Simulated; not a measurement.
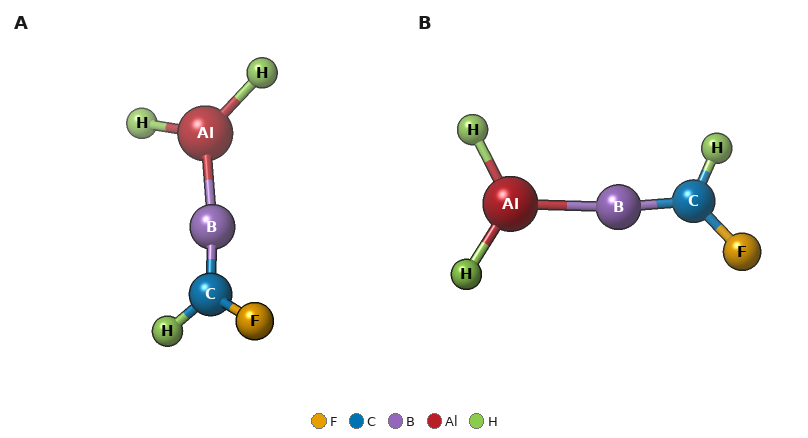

Depth is shown by fading: the farther an atom, the more it takes the colour of the background. Computed geometry: PBE-D4/def2-SVP optimisation. No frequency run is at hand to confirm it as a minimum.

Can A be turned into B by a rotation alone?

Answer. Yes. They are the same structure, CH3AlBF, seen from two directions. With point group Cs it is achiral, so its mirror image would be the same too.

The calculation behind this (7 atoms in its input) took 9 s on 2 threads of Arm Neoverse V2. The host was shared with other jobs. The program was a development build.
